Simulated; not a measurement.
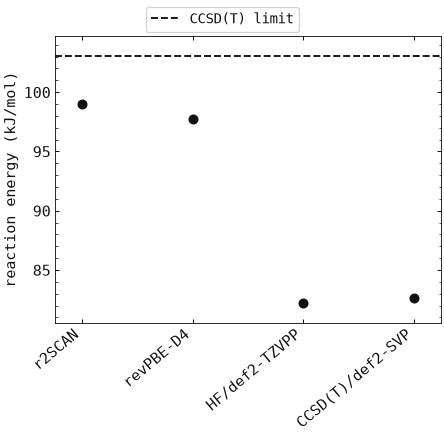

Electronic reaction energy of C₂H₈BFSi (BC[SiH2]CF) + CH₄O (CO) → C₂H₇BO (BCOC) + CH₅FSi (FC[SiH3]) (SMILES in brackets) at several levels (functionals in def2-TZVPP unless a basis is named), isolated molecules at PBE0-D4 triple-zeta geometries, minima by their frequencies, no zero-point or thermal terms. The line is frozen-core CCSD(T) at the basis limit (MP2 extrapolated from triple and quadruple zeta, plus CCSD(T) less MP2 in a smaller set). No dispersion term is added to r2SCAN. The distance of CCSD(T)/def2-SVP to the limit includes basis error.

Question: What do zero-point energy and temperature add?

Answer: Zero-point change −6.6 kJ/mol; at 298.15 K and 1 bar the CCSD(T) limit plus thermal terms gives an enthalpy of reaction of 94.8 and a free energy of 97.4 kJ/mol (harmonic PBE0-D4 modes, ideal gas).

Question: What range do the values span, the line included?

Answer: From 82.2 kJ/mol (HF/def2-TZVPP) to 103.0 kJ/mol (CCSD(T) limit).

Note: one conformer of each flexible molecule.
